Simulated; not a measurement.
## Atomic calculation, with input and output: Rg

- system: a free Rg atom in the configuration [Rn] 5f14 6d10 7s1.
- method: scalar-relativistic Kohn-Sham, PBEsol, spin-unpolarised, spherical densities, point nucleus (the in-house radial solver)

## Results in brief

| quantity | value |
| --- | --- |
| outcome | converged |
| total energy | −45913.6833 hartree |
| kinetic energy | 61385.0297 hartree |
| electron–nucleus energy | −123016.1425 hartree |
| Hartree energy | 16380.2634 hartree |
| exchange–correlation energy | −662.833892 hartree |
| radius at density 0.001 e/bohr³ | 4.34 bohr |
| SCF iterations | 15 |
| hardware | 1 CPU thread, shared host |

## Input file
```
Z 111
configuration [Rn] 5f14 6d10 7s1
relativity scalar-relativistic
functional pbe_sol,pbe_sol
spin unpolarised
nucleus point
c 137.035999084
```

Energies in input and log are in hartree, lengths in bohr.

## The program's output
```
1s      1   2.0000       -6941.59543159
2s      1   2.0000       -1407.09696130
2p      1   6.0000       -1055.47843952
3s      1   2.0000        -375.63896324
3p      1   6.0000        -281.93644371
3d      1  10.0000        -225.67252659
4s      1   2.0000        -106.46780450
4p      1   6.0000         -76.23101599
4d      1  10.0000         -54.82365243
4f      1  14.0000         -34.78656804
5s      1   2.0000         -27.17065309
5p      1   6.0000         -17.15986722
5d      1  10.0000          -9.40780837
5f      1  14.0000          -2.31425667
6s      1   2.0000          -4.68621693
6p      1   6.0000          -2.06180042
6d      1  10.0000          -0.23404330
7s      1   1.0000          -0.31358108
Etot -45913.68330225768
Ekin 61385.02968969317
Encl -123016.14248235353
Eh 16380.263382791154
Exc -662.8338923884764
err 6.987840965500516e-10
it 15
```

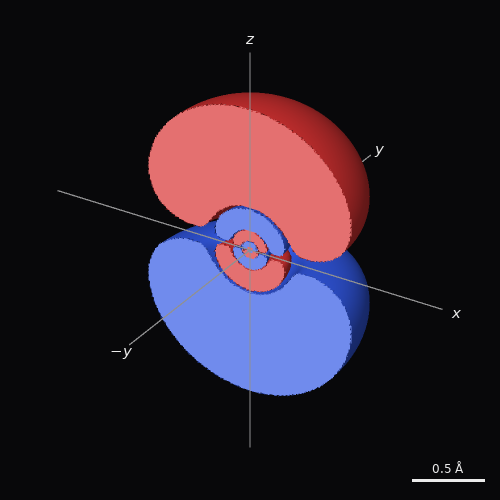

**Figure 1.** One occupied orbital is shown. The surface of constant |ψ| that holds about 95 % of the electron is drawn, red where ψ is positive and blue where it is negative, with the half in front of the xz plane cut away and the cut face painted. The radial function comes from the spherical calculation and is multiplied by a real spherical harmonic; the overall sign is chosen so that the largest lobe of P(r) is positive; at the scalar-relativistic level it is the large component. It is 6p(z). It has the nodal plane xy and 4 radial nodes, at r = 0.0459, 0.130, 0.291 and 0.625 bohr; only the outer 3 can be made out at this scale. The outermost maximum of P² lies at 1.08 bohr, ⟨r⟩ = 1.20 bohr, 90 % of the charge lies within 1.71 bohr, and the eigenvalue is −56.1 eV, with 6 electrons in the shell.

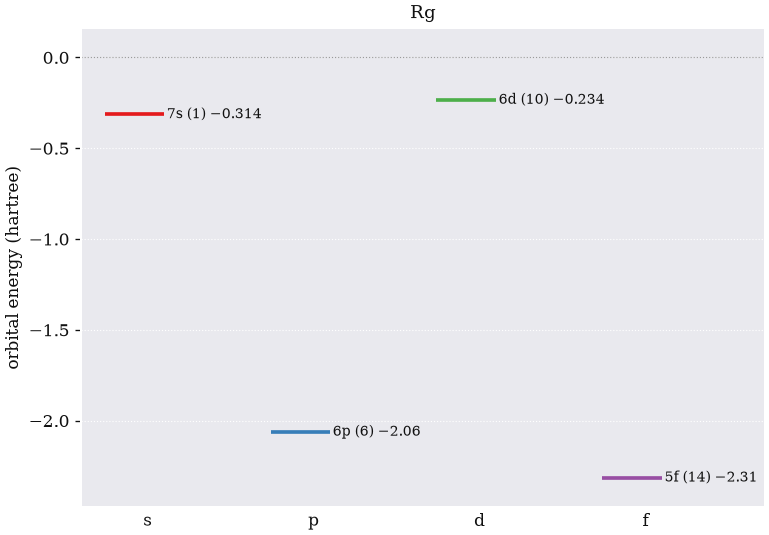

**Figure 2.** The outer levels are drawn (occupations in brackets). The highest occupied level is 6d at −0.234 hartree. From the top down the occupied levels run 6d (−0.234 hartree), 7s (−0.314 hartree), 6p (−2.06 hartree), 5f (−2.31 hartree). The open 7s shell lies under a filled one.

Cost: the run behind this took 0.26 s (wall time) on one thread (processor not recorded).
